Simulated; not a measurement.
## Pt(111) / 4 layers Ag(111) / Pt(111): conductance against the span of the density's k-mesh

A convergence study of Pt(111) / 4 layers Ag(111) / Pt(111) over the span of the density's k-mesh.

Program: an electronic-structure code. Level of theory: plane-wave DFT, PBE, PAW files; ballistic transport by layer matching (Landauer), zero bias. Results are calculated unless marked as measured.

## Step 1: Set-up

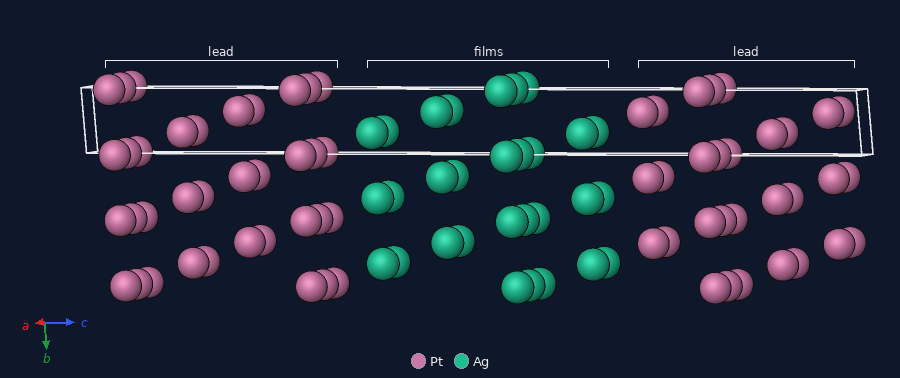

The cell as given, from the side, with the c axis across the page (platinum pink, silver teal). 2×3×1 cells are drawn. Some periodic images of atoms are drawn too.

The cell holds 12 atoms: 8 Pt and 4 Ag. Cell: a = 2.773 Å, b = 2.773 Å, c = 28.358 Å, α = 90.0°, β = 90.0°, γ = 120.0°. It derives from Pt and Ag. Regions: lead, 8 atoms (8 Pt); films, 4 atoms (4 Ag). The structure is stacked along c, and the current runs across the ab planes.

## Step 2: Rung 1

This rung of a ladder sets the span of the density's k-mesh to 8 Å, coarser than advised. Energies from -0.27 to 0.27 eV in steps of 0.036 eV cover the slope of the Fermi function at 300 K, so the program can form a conductance.

The input, input.yaml:

```yaml
crystal:
  lattice:
    - [2.7731313745, 0.0, 0.0]
    - [-1.3865656872, 2.4016022183, 0.0]
    - [0.0, 0.0, 28.3584374045]
  atoms:
    - { symbol: Pt, position: [0.0, 0.0, 0.0399220213] }
    - { symbol: Pt, position: [0.3333333333, 0.6666666667, 0.119766064] }
    - { symbol: Pt, position: [0.6666666667, 0.3333333333, 0.1996101066] }
    - { symbol: Pt, position: [0.0, 0.0, 0.2794541493] }
    - { symbol: Ag, position: [0.3333333333, 0.6666666667, 0.364532128] }
    - { symbol: Ag, position: [0.6666666667, 0.3333333333, 0.4548440427] }
    - { symbol: Ag, position: [0.0, 0.0, 0.5451559573] }
    - { symbol: Ag, position: [0.3333333333, 0.6666666667, 0.635467872] }
    - { symbol: Pt, position: [0.6666666667, 0.3333333333, 0.7205458507] }
    - { symbol: Pt, position: [0.0, 0.0, 0.8003898934] }
    - { symbol: Pt, position: [0.3333333333, 0.6666666667, 0.880233936] }
    - { symbol: Pt, position: [0.6666666667, 0.3333333333, 0.9600779787] }
kpoints:
  mp_grid: { grid: [4, 4, 1] }
hamiltonian:
  xc: pbe
scf:
  occupations: { method: fermi_dirac, width: 0.1 }
output:
  transmission:
    leads: [[0, 1]]
    kmesh: [20, 20]
    e_range: [-0.27, 0.27]
    de: 0.036
```

Run with:

```
> dft run input.yaml --threads 4 --pin off --max-ram 8192MiB --backend cpu --events-out ev --progress --plain --runs-dir out
```

Numbers of over 12 decimals in the logs are rounded to 6 here.

The log of the run:

```text
Engine: dft, aarch64-unknown-linux-gnu
Pseudopotentials: kind: paw
Pseudopotential: Pt, paw, valence charge 18, recommended cutoff 420 eV (normal), Pt.paw
Pseudopotential: Ag, paw, valence charge 19, recommended cutoff 420 eV (normal), Ag.paw
Functional definition: PBE
  parameter kappa = 0.804
  parameter beta = 0.066725
  exchange = pbe_x(kappa = kappa, mu = beta*pi^2/3)
  correlation = pbe_c(beta = beta)
Crystal: 12 atoms, lattice volume = 188.866 Å³
Basis set: ecut = 420 eV, 3695 PW (Γ)
Bands: 132, of which v1, the nominal top of the filled ones, is band 110 counted from 1 (109 counted from 0)
Symmetry: 12 space group operations
Space group: P-3m1 (ITA 164), of the structure as read, at distance tolerance 5.7e-5 Å
k-points: 4 of 16
Non-local potential: Pt, projectors of the file, l = 0: 3, l = 1: 2, l = 2: 2, l = 3: 1
Non-local potential: Ag, projectors of the file, l = 0: 3, l = 1: 2, l = 2: 2, l = 3: 1
PAW form: soft (Blöchl's): semilocal exchange-correlation on the pseudo side does not see the compensation charge
PAW one-centre angular grid: Pt, 590 points (default); XC on 64 Gauss nodes
PAW one-centre angular grid: Ag, 590 points (default); XC on 64 Gauss nodes
Initial density: superposition of atomic densities (neutral atoms: chi_scale 0, normalization atom), corrected by the library's trained network
Initial wavefunctions: pseudopotential atomic-orbital guess
Functional: x = pbe(κ = 0.804, μ = 0.219515), c = pbe(β = 0.066725)
SCF iter   1: F=—  HF=-130546.633664 eV  |F-HF|=—  |Δ(HF+E_count)|=         —  Δρ=1.60e-2  dr2=8.08e0  ethr=1.77e-3  ⟨swp⟩=5.2  Hψ=1685  notcnv=0  defer=29
preconditioner: auto → Kerker (q_TF=auto, 2.799 Å⁻¹)  [metal: Δε(μ)=0.038 eV  Ē_g=9.702 eV  σ=0.100 eV  W_gap=0.10  n_scr=78 (ndim 8)  ℏωp=30.1 eV  f_vac=0.000  D(μ)=15.83/eV (n_scr^D=196)]
SCF iter   2: F=—  HF=-130546.561516 eV  |F-HF|=—  |Δ(HF+E_count)|=   7.21e-2  Δρ=6.88e-3  dr2=2.86e0  ethr=1.77e-3  ⟨swp⟩=1.0  Hψ=608  notcnv=0  defer=30
SCF iter   3: F=—  HF=-130546.532907 eV  |F-HF|=—  |Δ(HF+E_count)|=   2.86e-2  Δρ=2.12e-3  dr2=6.11e-2  ethr=1.30e-3  ⟨swp⟩=1.0  Hψ=489  notcnv=0  defer=30
SCF iter   4: F=—  HF=-130546.531040 eV  |F-HF|=—  |Δ(HF+E_count)|=   1.87e-3  Δρ=6.97e-4  dr2=4.20e-2  ethr=2.78e-5  ⟨swp⟩=1.0  Hψ=489  notcnv=0  defer=30
SCF iter   5: F=—  HF=-130546.530614 eV  |F-HF|=—  |Δ(HF+E_count)|=   4.26e-4  Δρ=2.48e-4  dr2=2.46e-3  ethr=1.91e-5  ⟨swp⟩=1.0  Hψ=489  notcnv=0  defer=30
SCF iter   6: F=—  HF=-130546.530521 eV  |F-HF|=—  |Δ(HF+E_count)|=   9.32e-5  Δρ=9.35e-5  dr2=2.08e-4  ethr=1.12e-6  ⟨swp⟩=1.0  Hψ=489  notcnv=0  defer=30
SCF iter   7: F=—  HF=-130546.530416 eV  |F-HF|=—  |Δ(HF+E_count)|=   1.04e-4  Δρ=3.89e-5  dr2=2.96e-5  ethr=9.45e-8  ⟨swp⟩=1.0  Hψ=489  notcnv=0  defer=30
SCF iter   8: F=—  HF=-130546.530935 eV  |F-HF|=—  |Δ(HF+E_count)|=   5.19e-4  Δρ=1.54e-5  dr2=5.71e-6  ethr=1.35e-8  ⟨swp⟩=1.2  Hψ=513  notcnv=0  defer=32
SCF iter   9: F=—  HF=-130546.530935 eV  |F-HF|=—  |Δ(HF+E_count)|=   8.80e-8  Δρ=4.51e-6  dr2=2.26e-7  ethr=2.59e-9  ⟨swp⟩=1.0  Hψ=489  notcnv=0  defer=32
SCF iter  10: F=-130546.530935 eV  HF=-130546.530935 eV  |F-HF|=1.77e-8  |Δ(HF+E_count)|=   7.95e-9  Δρ=1.42e-6  dr2=1.97e-8  ethr=4.55e-11  ⟨swp⟩=9.0  Hψ=1789  notcnv=0
SCF 1 converged in 10 iterations: F = -130546.530935 eV  dr2 = 1.97e-8
  greatest PAW one-centre occupation: 1.000 electrons in one spin orbital (limit 2), on the Ag atom at site 6 (counted from 0), in its partial waves of l = 0
transmission: 198 of 1980 steps passed
transmission: 396 of 1980 steps passed
[...]
transmission: 1980 of 1980 steps passed
SCF converged after 10 iterations
Free energy (F): -130546.530935 eV
Harris-Foulkes:  -130546.530935 eV  (|F-HF|=1.77e-8)
Internal energy: -130545.981248 eV  (E = F + TS)
E sigma→0 (E₀):  -130546.256091 eV
Entropy (-TS):   -0.549687 eV (-45.807 meV/atom)
Fermi energy:    21.346992 eV
--- Per-component energies (eV) ---
  E_band       = -1984.205296
  E_kinetic    = 7217.838742
  E_local      = -21216.839613  (includes V_loc(G=0)·N_el)
  E_nonlocal   = 1918.384835
  E_hartree    = 8708.674770
  E_xc         = -2837.617978
  E_vxc        = -3367.708388  (∫ρ·V_xc dr)
  E_paw        = -91239.821683  (= ΣΔE_a)
  E_vpaw       = -3953.235354  (= ΣTr[D̂ρ^β])
  E_aug_tail   = 0.002804  (compensation charges beyond the density's cutoff)
  E_ewald      = -33096.603126
  E_smearing   = -0.549687  (= −TS)
  E_closure    = -0.000000  (closes the sum)
  Σ components = -130546.530935   (vs F -130546.530935, Δ=0.00e0)
--- Band table (eV) ---
  k-point 0: bands = [... 106 lower, 19.5375, 19.6214, 19.6214, 19.7983, 19.7983, 20.1437, 20.1437, 20.5576, ... 18 higher]
  k-point 1: bands = [... 106 lower, 19.6255, 19.8355, 19.8900, 20.0781, 20.2970, 20.6567, 20.9403, 21.0664, ... 18 higher]
  k-point 2: bands = [... 106 lower, 21.4753, 21.5440, 21.6298, 21.8113, 22.0853, 22.5953, 22.9361, 22.9579, ... 18 higher]
  k-point 3: bands = [... 106 lower, 21.3604, 21.4129, 21.6135, 22.1839, 22.9728, 23.0682, 23.1312, 23.6298, ... 18 higher]
--- Transmission ---
  basis      : 61 plane waves across, 45 finite elements along
  points     : 44, standing for a mesh of 20 x 20
  filling    : by the input's occupations and mesh, since the crystals that have channels conduct as metals do. If one of these is a semiconductor, that mesh has misplaced its level
  energies   : 16 from -0.270000 to 0.270000 eV about the Fermi level, 0.036000 eV apart; the leads are filled to 0.000000 eV, and channels, transmission and decay are at 0.018000 eV
  crystal 0  : Pt1, at the sites [0, 1], period 2.2643 Å, over 18.11 Å; its Hamiltonian steps by up to 3.7 meV
    offset         : up to 0.0000 Å between an atom of the period and one for which it stands
    filled         : 136.6 meV over the level at which it is neutral
    channels       : 1.522500e0 a spin
    conductance    : 1.7382e15 S/m² at 300 K; may be off by some 0.0 % by where its bands' edges are placed, 9.6 % from the k-mesh, 20.9 % from the distance to neutral
    slowest decay  : 0.1329 /Å at (0.0000, 0.0000)
  junction   : crystal 0 to crystal 0, 0.70 to 26.79 Å
    transmission   : 4.860719e-1 a spin
    conductance    : 5.5180e14 S/m² at 300 K (5.9922e14 on every other point, 5.5147e14 on every other energy)
    error estimate : 0.1 % from the energy spacing and 1.2 % from band edges of the leads and from resonances (wavevectors taken as independent; lower de), 7.8 % from the k-mesh, 2.3 % from the steps of its leads' Hamiltonians or their offsets (lay more layers), 9.4 % from the distance to neutral
    resistance     : 1.2370e-3 Ω µm² beyond half of each lead's own
```

Wall time 26 s (4 threads of Arm Neoverse V2, shared host); peak memory 0.64 GiB.

Reading the cycles: dr2 is the Hartree energy of the density residual (eV), the measure of convergence; HF is the Harris–Foulkes estimate of the energy, which meets the free energy F at convergence.

The run finished; it serves as a test, and its numbers are not taken as the result.

## Step 3: Rung 2

This rung of a ladder sets the span of the density's k-mesh to 12 Å, coarser than advised.

input.yaml, as its differences from that of step 2:

```diff
@@ -19,3 +19,3 @@
 kpoints:
-  mp_grid: { grid: [4, 4, 1] }
+  mp_grid: { grid: [5, 5, 1] }
 hamiltonian:
```

The log of the run:

```text
[...]
Crystal: 12 atoms, lattice volume = 188.866 Å³
Basis set: ecut = 420 eV, 3695 PW (Γ)
Bands: 132, of which v1, the nominal top of the filled ones, is band 110 counted from 1 (109 counted from 0)
Symmetry: 12 space group operations
[...]
k-points: 5 of 25
[...]
SCF iter   1: F=—  HF=-130545.409936 eV  |F-HF|=—  |Δ(HF+E_count)|=         —  Δρ=1.06e-2  dr2=1.27e1  ethr=1.77e-3  ⟨swp⟩=5.2  Hψ=2101  notcnv=0  defer=35
[...]
SCF iter  11: F=-130545.226334 eV  HF=-130545.226334 eV  |F-HF|=1.56e-8  |Δ(HF+E_count)|=   2.03e-8  Δρ=1.61e-6  dr2=1.84e-8  ethr=4.55e-11  ⟨swp⟩=9.2  Hψ=2229  notcnv=0
SCF 1 converged in 11 iterations: F = -130545.226334 eV  dr2 = 1.84e-8
[...]
transmission: 198 of 1980 steps passed
transmission: 396 of 1980 steps passed
[...]
transmission: 1980 of 1980 steps passed
SCF converged after 11 iterations
Free energy (F): -130545.226334 eV
[...]
Internal energy: -130544.649047 eV  (E = F + TS)
E sigma→0 (E₀):  -130544.937690 eV
Entropy (-TS):   -0.577288 eV (-48.107 meV/atom)
Fermi energy:    21.008078 eV
[...]
--- Band table (eV; the first three rows and the last of 5) ---
  k-point 0: bands = [... 106 lower, 19.4012, 19.4134, 19.4134, 19.6029, 19.6029, 19.9613, 19.9613, 20.3918, ... 18 higher]
  k-point 1: bands = [... 106 lower, 19.2922, 19.5307, 19.5898, 19.7863, 20.0524, 20.4517, 20.4857, 20.7655, ... 18 higher]
  k-point 2: bands = [... 106 lower, 20.9019, 20.9167, 20.9525, 20.9971, 21.0727, 21.1590, 21.2728, 21.2746, ... 18 higher]
  k-point 4: bands = [... 106 lower, 21.1439, 21.1556, 23.6989, 24.0073, 24.2843, 24.5056, 24.5362, 24.6752, ... 18 higher]
--- Transmission ---
  basis      : 61 plane waves across, 45 finite elements along
  points     : 44, standing for a mesh of 20 x 20
[...]
filled         : 9.6 meV under the level at which it is neutral
    channels       : 1.692500e0 a spin
[...]
slowest decay  : 0.1276 /Å at (0.3500, 0.3000)
  junction   : crystal 0 to crystal 0, 0.70 to 26.79 Å
    transmission   : 4.639025e-1 a spin
[...]
resistance     : 1.2952e-3 Ω µm² beyond half of each lead's own
```

It took 26 s on 4 threads; peak memory 0.74 GiB; 82 s of CPU time.

The run finished; it serves as a test, and its numbers are not taken as the result.

## Step 4: Rung 3

This rung of a ladder sets the span of the density's k-mesh to 18 Å.

input.yaml, as its differences from that of step 3:

```diff
@@ -19,3 +19,3 @@
 kpoints:
-  mp_grid: { grid: [5, 5, 1] }
+  mp_grid: { grid: [8, 8, 1] }
 hamiltonian:
```

The log of the run:

```text
[...]
Crystal: 12 atoms, lattice volume = 188.866 Å³
Basis set: ecut = 420 eV, 3695 PW (Γ)
Bands: 132, of which v1, the nominal top of the filled ones, is band 110 counted from 1 (109 counted from 0)
Symmetry: 12 space group operations
[...]
k-points: 10 of 64
[...]
SCF iter   1: F=—  HF=-130546.148340 eV  |F-HF|=—  |Δ(HF+E_count)|=         —  Δρ=8.52e-3  dr2=6.50e0  ethr=1.77e-3  ⟨swp⟩=5.1  Hψ=4147  notcnv=0  defer=73
[...]
SCF iter   9: F=-130546.122904 eV  HF=-130546.122904 eV  |F-HF|=9.91e-9  |Δ(HF+E_count)|=   1.31e-8  Δρ=1.99e-6  dr2=1.49e-8  ethr=4.55e-11  ⟨swp⟩=8.6  Hψ=4216  notcnv=0
SCF 1 converged in 9 iterations: F = -130546.122904 eV  dr2 = 1.49e-8
[...]
transmission: 198 of 1980 steps passed
transmission: 396 of 1980 steps passed
[...]
transmission: 1980 of 1980 steps passed
SCF converged after 9 iterations
Free energy (F): -130546.122904 eV
[...]
Internal energy: -130545.637147 eV  (E = F + TS)
E sigma→0 (E₀):  -130545.880026 eV
Entropy (-TS):   -0.485757 eV (-40.480 meV/atom)
Fermi energy:    21.178441 eV
[...]
--- Band table (eV; the first three rows and the last of 10) ---
  k-point 0: bands = [... 106 lower, 19.5081, 19.5955, 19.5955, 19.7783, 19.7783, 20.1352, 20.1352, 20.5221, ... 18 higher]
  k-point 1: bands = [... 106 lower, 19.3807, 19.5991, 19.6615, 19.8744, 20.0709, 20.1807, 20.1819, 20.5957, ... 18 higher]
  k-point 2: bands = [... 106 lower, 19.6885, 19.8577, 19.8904, 20.1096, 20.3033, 20.6420, 20.8981, 21.0388, ... 18 higher]
  k-point 9: bands = [... 106 lower, 21.1599, 21.2097, 23.9983, 24.2741, 24.6880, 25.0429, 25.1483, 25.1713, ... 18 higher]
--- Transmission ---
  basis      : 61 plane waves across, 45 finite elements along
  points     : 44, standing for a mesh of 20 x 20
[...]
filled         : 12.7 meV under the level at which it is neutral
    channels       : 1.700000e0 a spin
[...]
slowest decay  : 0.1240 /Å at (0.3500, 0.3000)
  junction   : crystal 0 to crystal 0, 0.70 to 26.79 Å
    transmission   : 4.203491e-1 a spin
[...]
resistance     : 1.5094e-3 Ω µm² beyond half of each lead's own
```

Wall time 26 s (4 threads); peak memory 0.8 GiB; 86 s of CPU time.

Numbers from this step:

```
free energy                                                                : -130546.1229 eV
energy at zero smearing                                                    : -130545.8800 eV
Fermi energy                                                               : 21.18 eV
cell area                                                                  : 6.660 Å²
step of the lead's potential                                               : 8.5 meV
ballistic conductance of the lead                                          : 2.02e15 S/m²
estimated errors of the lead's conductance                                 : 0, 5.6, 2 % (band edges, k-mesh, distance from neutral)
lead conductance per cell                                                  : 1.739 G₀
conductance of the junction                                                : 4.99e14 S/m²
junction conductance per cell                                              : 0.4290 G₀
estimated errors of the junction's conductance                             : 0.3, 0, 6, 3.1, 0.3 % (energy step, band edges, k-mesh, leads' steps, distance from neutral)
area resistance that the stack adds (contact term taken off, spin by spin) : 1.509 fΩ m²
```

Per spin. Table of transmission, zone mean by energy, zero at the Fermi level:

| energy (eV) | transmission, zone mean |
| --- | --- |
| -0.270 | 0.480 |
| -0.234 | 0.485 |
| -0.198 | 0.476 |
| -0.162 | 0.480 |
| -0.126 | 0.467 |
| -0.090 | 0.449 |
| -0.054 | 0.440 |
| -0.018 | 0.427 |
| 0.018 | 0.420 |
| 0.054 | 0.420 |
| 0.090 | 0.430 |
| 0.126 | 0.435 |
| 0.162 | 0.469 |
| 0.198 | 0.473 |
| 0.234 | 0.514 |
| 0.270 | 0.554 |

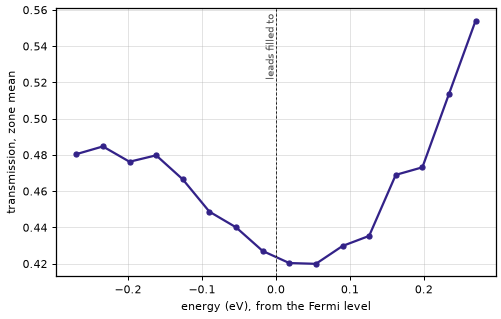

Transmission, zone mean, plotted against energy.

The lead's potential steps by 8.5 meV from period to period, small in itself. The program estimates the junction's conductance to 6 % from the k-mesh, 0.3 % from the leads' distance from neutral and 3.1 % from their steps.

## Step 5: Rung 4

This rung of a ladder sets the span of the density's k-mesh to 27 Å.

input.yaml, as its differences from that of step 4:

```diff
@@ -19,3 +19,3 @@
 kpoints:
-  mp_grid: { grid: [8, 8, 1] }
+  mp_grid: { grid: [12, 12, 1] }
 hamiltonian:
```

The log of the run:

```text
[...]
Crystal: 12 atoms, lattice volume = 188.866 Å³
Basis set: ecut = 420 eV, 3695 PW (Γ)
Bands: 132, of which v1, the nominal top of the filled ones, is band 110 counted from 1 (109 counted from 0)
Symmetry: 12 space group operations
[...]
k-points: 19 of 144
[...]
--- Transmission ---
  basis      : 61 plane waves across, 45 finite elements along
  points     : 44, standing for a mesh of 20 x 20
[...]
filled         : 20.8 meV over the level at which it is neutral
    channels       : 1.602500e0 a spin
[...]
slowest decay  : 0.1443 /Å at (0.3500, 0.3000)
  junction   : crystal 0 to crystal 0, 0.70 to 26.79 Å
    transmission   : 4.116417e-1 a spin
[...]
resistance     : 1.5359e-3 Ω µm² beyond half of each lead's own
[key lines of the parts left out:]
SCF converged after 9 iterations
Free energy (F): -130546.246730 eV
Fermi energy:    21.196308 eV
```

Elapsed: 30 s, on 4 threads; peak memory 0.92 GiB.

This step gave:

```yaml
free_energy: -130546.2467 eV
energy_at_zero_smearing: -130546.0296 eV
fermi_energy: 21.20 eV
step_of_the_lead_s_potential: 7.6 meV
ballistic_conductance_of_the_lead: 1.95e15 S/m²
estimated_errors_of_the_lead_s_conductance: 0, 6.2, 3.1 % (band edges, k-mesh, distance from neutral)
lead_conductance_per_cell: 1.680 G₀
conductance_of_the_junction: 4.88e14 S/m²
junction_conductance_per_cell: 0.4196 G₀
estimated_errors_of_the_junction_s_conductance: 0.4, 0, 6.2, 1640, 0.7 % (energy step, band edges, k-mesh, leads' steps, distance from neutral)
area_resistance_that_the_stack_adds_contact_term_taken_off_spin_by_spin: 1.536 fΩ m²
```

The conductance of the junction is 4.9e14 S/m², 2.2 % under the 5.0e14 S/m² of the last finished run, within the error estimates, leads' steps apart, of 6 and 6.2 %. The estimate from the leads' steps, 1640 %, is larger still.

## Step 6: Rung 5

This rung of a ladder sets the span of the density's k-mesh to 40 Å.

input.yaml, as its differences from that of step 5:

```diff
@@ -19,3 +19,3 @@
 kpoints:
-  mp_grid: { grid: [12, 12, 1] }
+  mp_grid: { grid: [17, 17, 1] }
 hamiltonian:
```

The log of the run:

```text
[...]
Crystal: 12 atoms, lattice volume = 188.866 Å³
Basis set: ecut = 420 eV, 3695 PW (Γ)
Bands: 132, of which v1, the nominal top of the filled ones, is band 110 counted from 1 (109 counted from 0)
Symmetry: 12 space group operations
[...]
k-points: 33 of 289
[...]
--- Transmission ---
  basis      : 61 plane waves across, 45 finite elements along
  points     : 44, standing for a mesh of 20 x 20
[...]
filled         : 13.2 meV over the level at which it is neutral
    channels       : 1.632500e0 a spin
[...]
slowest decay  : 0.1398 /Å at (0.3500, 0.3000)
  junction   : crystal 0 to crystal 0, 0.70 to 26.79 Å
    transmission   : 4.216024e-1 a spin
[...]
resistance     : 1.4888e-3 Ω µm² beyond half of each lead's own
[key lines of the parts left out:]
SCF converged after 10 iterations
Free energy (F): -130546.252418 eV
Fermi energy:    21.154843 eV
```

Elapsed: 34 s, on 4 threads; peak memory 1.1 GiB.

This step gave:

```yaml
free_energy: -130546.2524 eV
energy_at_zero_smearing: -130546.0358 eV
fermi_energy: 21.15 eV
step_of_the_lead_s_potential: 5 meV
ballistic_conductance_of_the_lead: 1.97e15 S/m²
estimated_errors_of_the_lead_s_conductance: 0, 6, 2 % (band edges, k-mesh, distance from neutral)
lead_conductance_per_cell: 1.694 G₀
conductance_of_the_junction: 5.01e14 S/m²
junction_conductance_per_cell: 0.4305 G₀
estimated_errors_of_the_junction_s_conductance: 0.3, 0, 6.3, 80.9, 0.6 % (energy step, band edges, k-mesh, leads' steps, distance from neutral)
area_resistance_that_the_stack_adds_contact_term_taken_off_spin_by_spin: 1.489 fΩ m²
```

The conductance of the junction is 5.0e14 S/m², 2.6 % over the 4.9e14 S/m² of the last finished run, within the error estimates, leads' steps apart, of 6.2 and 6.3 %. The estimate from the leads' steps, 81 %, is larger still.

(Part 1 of 2 ends here.)

[Logs are printed without paths, hosts, clocks, repeated set-up lines and the standing remarks that a program may print on its own settings, such as how far it seeks lower states.]

[Hosts, paths, dates, database ids (printed as entryN), source tags and the programs' standing remarks are cut or masked in the printed files.]
